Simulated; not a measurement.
# 3 CH3CH2OH + 4 CO2 in a periodic box: molecular dynamics, part 2 of 2

Aim: see how the packed molecules move, order and perhaps react. The start is relaxed first. Runs: 60 steps of 0.75 fs under a Langevin thermostat at 1500 K; 140 steps of 0.5 fs under a Langevin thermostat at 1500 K. The molecules were packed at random to 0.723 g/cm³.

DFT LDA, plane waves, PAW, scalar-relativistic, no spin polarisation. Earlier steps stand in the parts before.

## 6. The trajectory

One step in 5; energies are changes from step 0; msd is the mean square displacement from the start, the centre of mass held:

```tsv
time (fs)	T (K)	potential energy change (meV/atom)	msd H (Å²)	msd O (Å²)	msd C (Å²)
0.0	1462	0.0	0.000	0.000	0.000
3.8	989	54.3	0.028	0.003	0.003
7.5	910	89.2	0.077	0.012	0.008
11.2	1155	66.0	0.112	0.027	0.013
15.0	1196	66.6	0.147	0.044	0.022
18.8	943	104.2	0.217	0.061	0.034
22.5	959	102.2	0.272	0.077	0.046
26.2	1237	80.9	0.337	0.096	0.055
30.0	1162	102.9	0.439	0.115	0.070
33.8	1217	105.4	0.532	0.138	0.093
37.5	1397	86.5	0.599	0.164	0.118
41.2	1191	119.3	0.667	0.192	0.148
45.0	1285	117.3	0.689	0.220	0.187
```

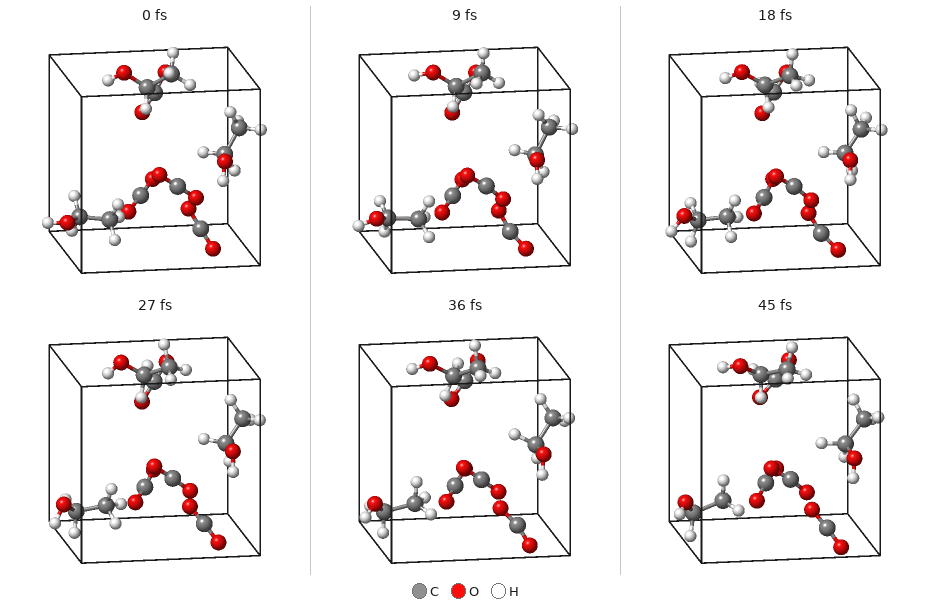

The system at six times, viewed slightly off an axis. Each atom of the cell is drawn once. Atoms are followed across the cell's faces. Sticks are the contacts of the first frame, kept unless stretched by 40 %.

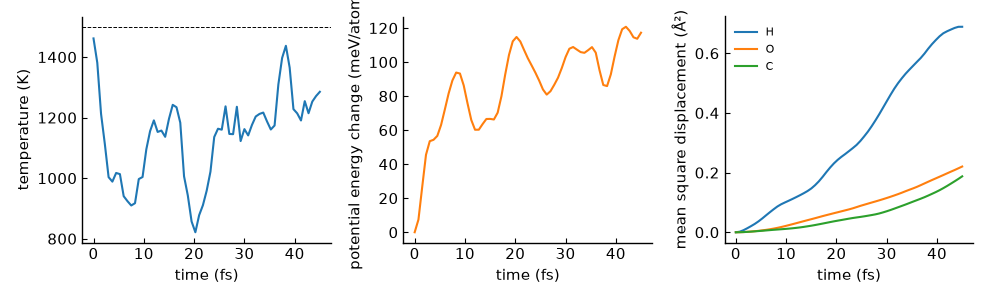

Time series of the run, each on its own scale. The dashed line is the set temperature.

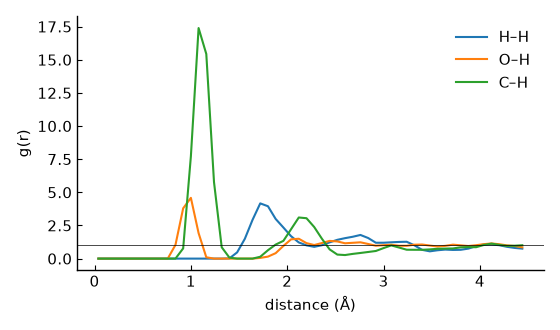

Pair distribution functions over the second half of the run, in bins of 0.08 Å, lightly smoothed, out to 4.5 Å.

First peaks of g(r) (not always the tallest), and, where a minimum follows, the mean number of second-named atoms round a first-named one up to the next minimum:

```tsv
pair	peak (Å)	height	minimum (Å)	neighbours
H–H	1.72	4.2	3.48	5.5
O–H	1.00	4.6	1.24	0.3
C–H	1.08	17.4	1.48	1.5
```

## 7. Positions and forces

Extended XYZ, with forces in eV/Å:

```xyz
39
Lattice="8.969 0.000 0.000 0.000 8.969 0.000 0.000 0.000 8.969" Properties=species:S:1:pos:R:3:forces:R:3 pbc="T T T" time_fs=22.5 T=959 dE=3.9873
C     8.151    1.249    6.429    0.613    3.687    2.643
C     7.267    0.963    5.354   -1.496    0.387   -1.901
O     7.322   -0.436    5.273   -1.151    0.169    2.261
H     7.287   -0.681    4.383   -0.156   -0.738   -2.753
H     6.255    1.506    5.309    0.047   -1.089    1.142
H     7.540    1.362    4.397    1.293    0.252   -0.976
H     8.599    2.292    6.577    0.232   -0.979   -1.323
H     7.646    1.380    7.378   -0.839   -0.982    0.935
H     8.822    0.434    6.501    1.331   -0.610    0.248
C     1.457    1.866    2.180    0.195   -1.636   -1.745
C     0.048    2.205    1.896   -0.986   -2.982    1.810
O    -0.848    1.041    2.510    1.903    1.861   -0.521
H    -1.346    0.960    1.698   -1.201   -0.786   -0.154
H    -0.165    3.090    2.447   -1.273    1.332   -0.183
H    -0.247    1.933    0.863    0.423    1.803   -0.086
H     2.217    2.635    1.962   -0.262   -0.057    0.099
H     1.658    1.243    3.046   -0.187    0.594    1.030
H     1.483    1.060    1.439    1.393   -0.304   -0.500
C     4.982    3.928    8.615    0.426   -0.180    1.599
C     3.857    4.686    8.072    1.870    4.365   -2.685
O     2.705    4.598    8.779   -0.510   -1.839    0.268
H     2.088    5.069    8.231   -1.311    0.493   -0.216
H     3.950    5.988    8.020    1.101   -2.639    0.347
H     3.979    4.564    6.935   -1.520   -0.541    0.762
H     5.948    4.340    8.362    0.463    0.425   -0.629
H     4.956    4.105    9.712    0.068   -0.821   -0.034
H     5.089    2.851    8.296   -0.625    0.619    0.486
C     4.559    8.489    1.428   -1.952   -2.528   -0.869
O     5.130    9.181    2.143    1.012    1.083    0.511
O     3.920    7.707    0.829    0.537    1.216    0.489
C     7.064    6.237    8.956   -0.014    1.128    1.499
O     6.471    6.678    9.853   -0.194   -0.454   -0.021
O     7.791    5.878    8.141    0.461   -0.704   -1.212
C     4.944    2.607    3.309   -1.229   -0.721    0.027
O     3.982    2.406    3.962    1.500    0.509   -0.582
O     5.836    2.739    2.571   -0.194    0.455    0.651
C     4.907    7.934    6.885    2.122    0.850    1.222
O     5.610    8.140    7.828   -1.682   -0.418   -2.140
O     4.318    7.825    5.891   -0.208   -0.221    0.501
39
Lattice="8.969 0.000 0.000 0.000 8.969 0.000 0.000 0.000 8.969" Properties=species:S:1:pos:R:3:forces:R:3 pbc="T T T" time_fs=45.0 T=1285 dE=4.5728
C     8.282    1.413    6.405   -3.942    2.131   -1.196
C     7.254    0.933    5.302   -1.232   -0.787    0.583
O     7.458   -0.437    4.879    0.104    0.591    1.378
H     7.355   -0.651    3.931   -0.054    0.916    0.347
H     6.092    1.145    5.341    1.287   -0.725    1.528
H     7.315    1.578    4.495    1.256    1.294   -2.282
H     8.853    2.312    6.180    0.516   -0.105   -0.992
H     7.821    1.806    7.320   -0.639   -0.480    0.308
H     8.843    0.619    6.660    2.414   -2.888    0.886
C     1.317    2.123    2.395   -1.293    1.009   -1.874
C    -0.169    2.089    1.839    2.105   -2.427   -0.134
O    -0.744    1.129    2.622   -2.109   -2.883    1.468
H    -1.177    0.316    2.240    0.596    1.511   -0.354
H    -0.511    3.022    2.244   -1.063    1.174   -0.720
H    -0.392    1.738    0.753    0.817    1.594    1.075
H     1.478    3.246    2.170    1.480   -1.685    0.310
H     1.301    1.897    3.466   -0.555    0.593    0.321
H     1.947    1.254    2.061    0.025    1.128   -0.637
C     4.894    4.093    8.442   -1.861   -0.715    2.327
C     3.756    5.067    7.996   -0.541   -0.655   -1.867
O     2.619    4.497    8.609    0.399   -0.295    0.337
H     1.846    5.041    8.457   -0.543    0.434   -0.227
H     3.584    6.269    7.988    1.577   -2.272    0.807
H     3.720    4.864    6.870   -0.174    0.214    0.670
H     5.861    4.171    8.107    2.527    0.974   -1.921
H     5.146    4.127    9.537   -0.832    0.102   -0.238
H     4.720    2.943    8.257   -0.627    2.070    0.032
C     4.590    8.322    1.684   -0.755   -1.532   -2.677
O     5.262    9.122    2.200   -0.291   -0.574    0.451
O     4.005    7.558    0.983    0.843    1.745    2.376
C     7.282    6.148    8.763   -0.458   -0.212   -0.372
O     6.591    6.552    9.624    1.577   -0.898   -0.490
O     7.904    5.729    7.853   -0.673    0.680    1.518
C     4.773    2.458    3.243   -0.284    1.093   -1.287
O     3.795    2.355    3.869    0.764   -0.429    0.279
O     5.638    2.701    2.487   -0.327   -0.306    1.106
C     5.041    8.077    6.990   -1.523   -1.285   -0.261
O     5.686    7.964    7.961    0.013    1.202   -1.421
O     4.237    7.986    6.133    1.478    0.700    0.844
```

On run 1: Against a set 1500 K the second half averages 1206 K with a spread of 94 K (in equilibrium 39 atoms would scatter by about 196 K, over a far longer run); 101 meV/atom has gone into potential energy, and a thermostat that acts over some 50 fs has not made it up in 45 fs. Over the second half H atoms stand 0.7 Å (root mean square) from where they began, and the farthest move is 1.3 Å.

## 8. Run 2

140 steps of 0.5 fs under a Langevin thermostat at 1500 K, starting from the last frame of an earlier run, with new velocities.

input.yaml

```yaml
crystal:
  lattice:
    - [8.969029, 0.0, 0.0]
    - [0.0, 8.969029, 0.0]
    - [0.0, 0.0, 8.969029]
  atoms:
    - { symbol: C, position: [0.92339825, 0.15758279, 0.71410534] }
    - { symbol: C, position: [0.80880901, 0.10401873, 0.59109654] }
    - { symbol: O, position: [0.83157333, -0.04876687, 0.54395764] }
    - { symbol: H, position: [0.82006798, -0.07255547, 0.43828168] }
    - { symbol: H, position: [0.67918233, 0.12761599, 0.59554448] }
    - { symbol: H, position: [0.81557596, 0.17589128, 0.50113199] }
    - { symbol: H, position: [0.98707346, 0.25777293, 0.68902332] }
    - { symbol: H, position: [0.87197769, 0.20133778, 0.81612547] }
    - { symbol: H, position: [0.9859719, 0.06904587, 0.74258745] }
    - { symbol: C, position: [0.14686238, 0.23665851, 0.26707161] }
    - { symbol: C, position: [-0.0188096, 0.23287977, 0.20504307] }
    - { symbol: O, position: [-0.08289507, 0.12589934, 0.29228803] }
    - { symbol: H, position: [-0.13125844, 0.03525753, 0.24976733] }
    - { symbol: H, position: [-0.05700083, 0.33688893, 0.25024428] }
    - { symbol: H, position: [-0.04375454, 0.19373098, 0.08393402] }
    - { symbol: H, position: [0.16474034, 0.36190034, 0.24189767] }
    - { symbol: H, position: [0.14507257, 0.21152336, 0.3864531] }
    - { symbol: H, position: [0.21710379, 0.13982965, 0.22976311] }
    - { symbol: C, position: [0.54565911, 0.45638991, 0.94125763] }
    - { symbol: C, position: [0.41878306, 0.56492263, 0.89154627] }
    - { symbol: O, position: [0.29199834, 0.50141538, 0.95982709] }
    - { symbol: H, position: [0.20584127, 0.56200961, 0.94287319] }
    - { symbol: H, position: [0.39961423, 0.69894714, 0.89062267] }
    - { symbol: H, position: [0.41471541, 0.5422682, 0.76599515] }
    - { symbol: H, position: [0.65342399, 0.46506965, 0.90392045] }
    - { symbol: H, position: [0.57372257, 0.46010678, 1.06332204] }
    - { symbol: H, position: [0.52625892, 0.32816987, 0.92059061] }
    - { symbol: C, position: [0.5117522, 0.92789, 0.18772326] }
    - { symbol: O, position: [0.58665137, 1.01703647, 0.2452295] }
    - { symbol: O, position: [0.44650026, 0.84267676, 0.10957834] }
    - { symbol: C, position: [0.81193975, 0.68548306, 0.97705518] }
    - { symbol: O, position: [0.73490394, 0.73054141, 1.07304217] }
    - { symbol: O, position: [0.88129909, 0.63881109, 0.87556459] }
    - { symbol: C, position: [0.53219048, 0.27408497, 0.36155118] }
    - { symbol: O, position: [0.42311219, 0.26259003, 0.43135215] }
    - { symbol: O, position: [0.62855838, 0.30119608, 0.27734095] }
    - { symbol: C, position: [0.56204812, 0.90055714, 0.77936242] }
    - { symbol: O, position: [0.63390137, 0.88797373, 0.88763095] }
    - { symbol: O, position: [0.47234449, 0.89033833, 0.68384096] }
basis:
  ecutwfc: 420.0
kpoints:
  mp_grid: { grid: [1, 1, 1] }
hamiltonian:
  xc: lda
scf:
  occupations: { method: fermi_dirac, width: 0.02 }
  lower_state_search: "off"
md:
  timestep: 0.5
  n_steps: 140
  ensemble: nvt_langevin
  temperature: 1500.0
  initial_velocities: maxwell_boltzmann
  seed: 559739
  friction: 0.02
```

Launch:

```sh
> dft run input.yaml --threads 1 --pin off --max-ram 3072MiB --backend cpu --events-out ev --progress --plain --runs-dir out
```

Log, cut to the lines that bear on the results:

```text
Warning: md: disabling space-group detection — thermal motion breaks the input geometry's symmetry, so no spatial operation reduces the k-mesh or symmetrises the density; time reversal is kept, so that k and −k are solved as one point where they differ and the mesh holds both, and exact [...]
Warning: RAYON_NUM_THREADS=1 ignored (pool sized by the plan → 1); use --threads N
[...]
Pseudopotentials: kind: paw
Pseudopotential: C, paw, valence charge 4, recommended cutoff 420 eV (normal), C.paw
Pseudopotential: O, paw, valence charge 6, recommended cutoff 420 eV (normal), O.paw
[...]
Functional definition: SPW92
[...]
Crystal: 39 atoms, lattice volume = 721.500 Å³
Basis set: ecut = 420 eV, 13997 PW (Γ)
Bands: 101, of which v1, the nominal top of the filled ones, is band 62 counted from 1 (61 counted from 0)
Symmetry: 1 space group operations
k-points: 1
[...]
SCF iter   1: F=—  HF=-8808.300176 eV  |F-HF|=—  |Δ(HF+E_count)|=         —  Δρ=7.90e-3  dr2=6.76e-1  ethr=1.77e-3  ⟨swp⟩=7.0  Hψ=457  notcnv=0  defer=7
[...]
md step     0: t =     0.00 fs  T =  1461.5 K  F+E_penalty+E_count = -8808.04014261 eV  E_kin = 7.367820 eV  (12 SCF iters)
[...]
md step     1: t =     0.50 fs  T =  1494.2 K  F+E_penalty+E_count = -8808.05735546 eV  E_kin = 7.532226 eV  (9 SCF iters)
[...]
[...]
```

## 9. The output, continued: dynamics from the last frame of the run before

The log, continued, cut to the lines that bear on the results:

```text
[...]
md step     2: t =     1.00 fs  T =  1510.2 K  F+E_penalty+E_count = -8807.92069947 eV  E_kin = 7.612989 eV  (9 SCF iters)
[...]
md step    18: t =     9.00 fs  T =  1502.8 K  F+E_penalty+E_count = -8807.69652006 eV  E_kin = 7.575612 eV  (7 SCF iters)
[...]
md step    34: t =    17.00 fs  T =  1630.6 K  F+E_penalty+E_count = -8807.49488892 eV  E_kin = 8.220110 eV  (7 SCF iters)
[...]
  atom   3  O      0.41642236     3.24817166    -1.32991822
  atom   4  H      0.19074366    -0.12129815    -0.46755485
  atom   5  H      0.29038148    -0.38233221     1.94199265
  atom   6  H      1.90878952    -1.31526069     2.06832280
  atom   7  H      0.42823476     0.62700886     0.38434464
  atom   8  H      1.13475577    -1.53362524     1.39038917
[...]
--- MD trajectory: 140 steps, t = 0.0 → 70.0 fs ---
  final state: T = 1423.8 K   F+E_penalty+E_count = -8805.72441258 eV   E_kin = 7.177586 eV
```

Wall time 15 min (1 thread of Intel Xeon at 2.50GHz (Skylake/Cascade Lake), shared host); peak memory 0.56 GiB.

## 10. Frames and traces

One step in 8; energies are changes from step 0; msd is the mean square displacement from the start, the centre of mass held:

```tsv
time (fs)	T (K)	potential energy change (meV/atom)	msd H (Å²)	msd O (Å²)	msd C (Å²)
0.0	1462	0.0	0.000	0.000	0.000
4.0	1212	36.1	0.038	0.003	0.004
8.0	1454	11.4	0.113	0.012	0.013
12.0	1537	21.6	0.242	0.028	0.023
16.0	1601	17.6	0.358	0.049	0.036
20.0	1544	25.3	0.435	0.074	0.060
24.0	1879	12.6	0.558	0.106	0.087
28.0	1874	15.0	0.707	0.144	0.133
32.0	1839	24.8	0.882	0.187	0.192
36.0	1851	18.5	1.041	0.236	0.251
40.0	1615	30.0	1.166	0.288	0.307
44.0	1498	45.4	1.328	0.340	0.359
48.0	1423	34.5	1.421	0.394	0.403
52.0	1618	23.2	1.551	0.448	0.445
56.0	1480	28.2	1.690	0.505	0.484
60.0	1602	26.8	1.748	0.568	0.526
64.0	1665	35.3	1.910	0.635	0.573
68.0	1356	55.4	2.095	0.701	0.602
70.0	1424	59.4	2.161	0.733	0.623
```

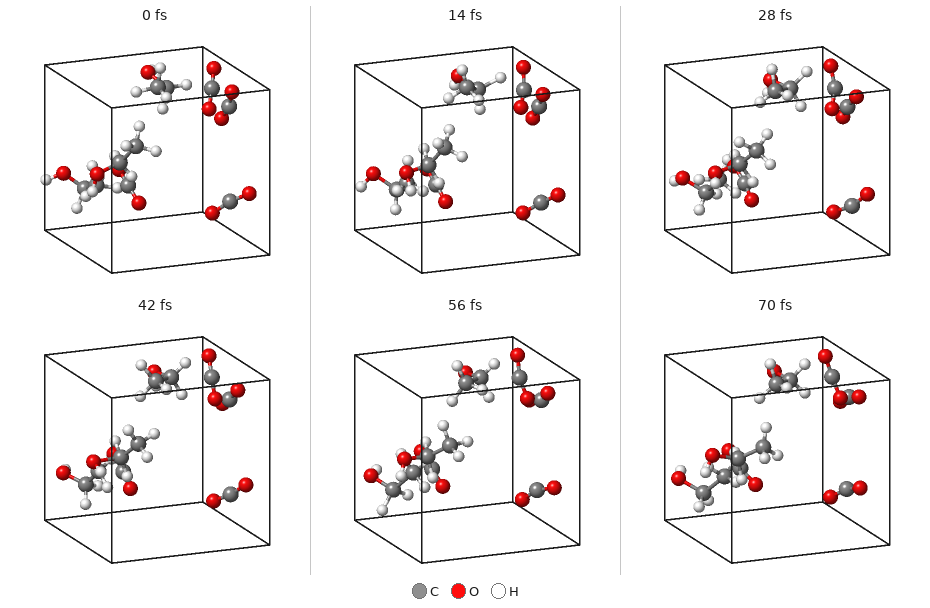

The system at six times, viewed slightly off an axis. Each atom of the cell is drawn once. Atoms are followed across the cell's faces. Sticks are the contacts of the first frame, kept unless stretched by 40 %.

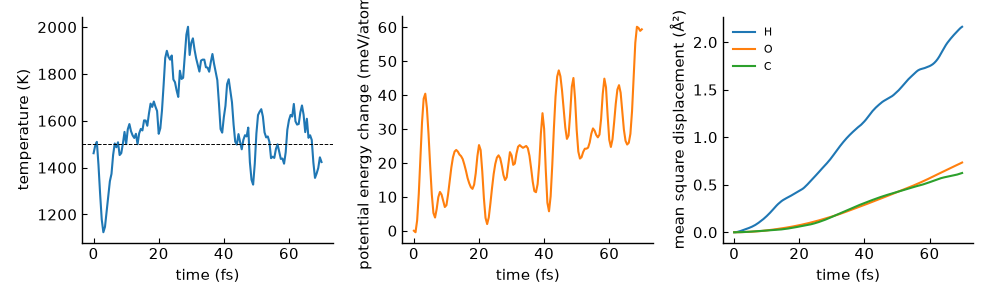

Time series of the run, each on its own scale. The dashed line is the set temperature.

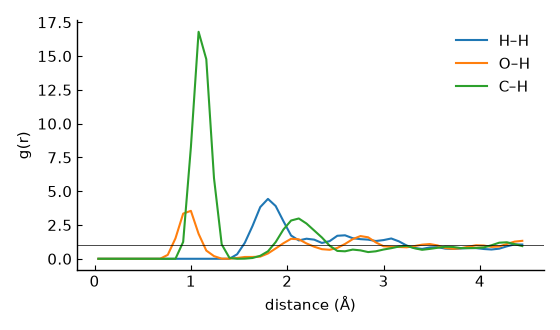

Pair distribution functions over the second half of the run, in bins of 0.08 Å, lightly smoothed, out to 4.5 Å.

First peaks of g(r) (not always the tallest), and, where a minimum follows, the mean number of second-named atoms round a first-named one up to the next minimum:

```tsv
pair	peak (Å)	height	minimum (Å)	neighbours
H–H	1.80	4.4	3.40	5.6
O–H	1.00	3.5	1.40	0.3
C–H	1.08	16.8	1.48	1.5
```

## 11. Frames from the trajectory

Positions (Å) and forces (eV/Å):

```xyz
39
Lattice="8.969 0.000 0.000 0.000 8.969 0.000 0.000 0.000 8.969" Properties=species:S:1:pos:R:3:forces:R:3 pbc="T T T" time_fs=35.0 T=1827 dE=0.9489
C     7.686    1.749    5.883   -0.827    0.232    0.677
C     6.617    1.258    4.948    0.871   -4.407    3.709
O     6.780   -0.296    4.770   -2.479    1.976    1.199
H     7.637   -0.586    4.508    1.679    0.226   -0.561
H     5.621    1.208    5.527    0.774    0.802   -1.785
H     6.991    1.560    4.035   -0.848    1.349   -2.620
H     8.601    1.895    5.347    0.844    0.618   -0.422
H     7.410    2.587    6.561    0.054    0.141   -0.675
H     7.903    0.976    6.580    0.199   -1.183    0.998
C     1.318    2.276    2.685   -2.948   -1.787   -1.147
C     0.098    2.022    1.671    4.877    0.497   -1.856
O    -0.720    1.104    2.202   -6.394    0.780   -0.897
H    -1.843    1.411    1.882    4.509   -1.623    1.464
H    -0.288    2.966    1.229   -0.484   -0.087    0.666
H     0.744    1.633    0.696   -1.531    0.207    1.525
H     2.122    2.452    2.015    1.212    1.014   -0.377
H     1.006    3.063    3.387    0.661   -0.314    0.274
H     1.531    1.225    3.072   -0.358    1.273    0.274
C     5.085    3.861    8.300   -1.465    1.690   -3.737
C     4.133    5.200    8.095    2.764   -2.075    2.426
O     2.829    4.639    8.164    0.944    1.542   -0.142
H     2.506    4.848    7.282   -0.877   -0.119   -0.274
H     4.477    5.971    8.991   -1.308   -1.678   -1.897
H     4.444    5.640    7.142   -0.550    0.223   -0.319
H     6.143    4.082    8.112    0.195   -0.038    0.626
H     4.735    3.548    9.230    0.124   -1.032    2.004
H     4.779    3.074    7.485    0.292    1.273    1.252
C     4.475    8.437    1.411    1.589    1.274    3.370
O     5.176    8.995    2.158    0.588   -0.266   -1.110
O     3.644    7.817    0.955   -2.180   -1.646   -2.486
C     7.744    6.056    9.003   -0.048   -1.583   -5.369
O     7.084    6.110    9.962    1.085    0.378   -0.096
O     8.160    5.852    7.856   -1.088    1.196    5.444
C     4.511    2.351    3.337    0.278   -1.504    0.765
O     3.655    2.148    4.083   -0.701    0.734    0.409
O     5.459    2.286    2.684    0.518    1.803   -1.267
C     5.269    7.908    6.975   -3.709    2.859   -2.160
O     6.163    8.101    7.724   -1.280   -1.215   -1.111
O     4.250    8.057    6.278    5.018   -1.528    3.225
39
Lattice="8.969 0.000 0.000 0.000 8.969 0.000 0.000 0.000 8.969" Properties=species:S:1:pos:R:3:forces:R:3 pbc="T T T" time_fs=70.0 T=1424 dE=2.3157
C     7.291    2.249    5.459   -1.368   -0.423   -5.200
C     6.391    1.202    4.722    0.455   -1.105   -0.952
O     6.447   -0.271    5.078    0.416    3.248   -1.330
H     6.591   -0.726    4.239    0.191   -0.121   -0.468
H     5.343    1.463    4.761    0.290   -0.382    1.942
H     6.358    1.428    3.551    1.909   -1.315    2.068
H     8.287    1.910    5.150    0.428    0.627    0.384
H     6.947    3.208    4.817    1.135   -1.534    1.390
H     7.161    2.464    6.468   -0.359   -0.024    2.079
C     1.323    2.582    2.285   -3.522   -1.839    2.287
C     0.247    1.839    1.186    2.487   -1.834    1.676
O    -0.730    0.840    1.830    3.451    1.066   -0.898
H    -1.546    1.298    1.992   -0.929    0.792    0.166
H    -0.457    2.416    0.544    1.184    0.196   -0.065
H     1.177    1.193    0.747   -2.880    0.991   -0.152
H     2.401    2.769    2.238   -0.023    0.561   -1.660
H     0.819    3.429    2.944    0.915   -1.642   -1.090
H     1.464    1.594    2.928   -0.800    1.696   -0.343
C     5.359    3.822    8.211    0.992   -1.126    0.840
C     4.364    5.004    8.028    2.385    0.906    2.830
O     3.015    4.688    8.195    0.903   -1.321    0.176
H     2.755    5.305    7.544   -2.239    0.969   -1.262
H     4.574    5.759    8.875    0.414   -0.966    0.021
H     4.490    5.801    7.295    0.292   -0.753   -1.542
H     6.526    3.915    8.298   -1.700    0.998   -0.719
H     5.244    3.514    9.305   -0.492   -0.197   -1.081
H     5.297    2.881    7.532   -0.565    1.431    0.815
C     4.057    8.353    1.678   -0.463   -2.725   -3.082
O     5.135    8.662    1.974    0.091    1.163    1.359
O     3.201    7.795    1.077    0.399    1.579    1.750
C     7.913    5.894    9.044    3.276    0.171   -1.830
O     7.742    5.577   10.147   -1.236    0.094    0.184
O     8.434    6.140    8.003   -2.038   -0.271    1.637
C     4.449    2.155    3.586   -0.116    2.442   -0.859
O     3.659    1.829    4.377   -1.259   -0.252   -0.772
O     5.164    2.714    2.824   -1.381   -0.846    0.387
C     5.127    8.037    6.985    2.404    0.318   -0.240
O     6.230    8.131    7.266    1.591   -0.193    2.587
O     4.114    7.964    6.492   -4.240   -0.379   -1.037
```

Reading of run 2. Against a set 1500 K the second half averages 1567 K with a spread of 128 K (in equilibrium 39 atoms would scatter by about 196 K, over a far longer run). Over the second half H atoms stand 1.3 Å (root mean square) from where they began, and the farthest move is 2.9 Å.

## 12. Outcome

The summary covers parts 1 to 2.

| quantity | value |
| --- | --- |
| relaxation of the start | 9 moves, 1.063 eV lower |
| run 1: length | 60 steps of 0.75 fs |
| run 1: temperature, first and last step | 1462 and 1285 K |
| run 1: temperature, second half | mean 1206 K, from 959 to 1437 K |
| run 1: potential energy, second half | +101 meV/atom from this run's first step |
| run 1: mean square displacement, second half | H 0.509, O 0.142, C 0.100 Å² |
| run 2: length | 140 steps of 0.5 fs |
| run 2: temperature, first and last step | 1462 and 1424 K |
| run 2: temperature, second half | mean 1567 K, from 1327 to 1885 K |
| run 2: potential energy, second half | +31 meV/atom from this run's first step |
| run 2: mean square displacement, second half | H 1.6, O 0.465, C 0.445 Å² |

Mean temperatures of the second halves: 1206 K, 1567 K. In the last run: over the second half H atoms stand 1.3 Å (root mean square) from where they began, and the farthest move is 2.9 Å. Averages from a run of 70 fs with 39 atoms are rough. The nuclei move classically, without zero-point motion, which matters most for hydrogen.
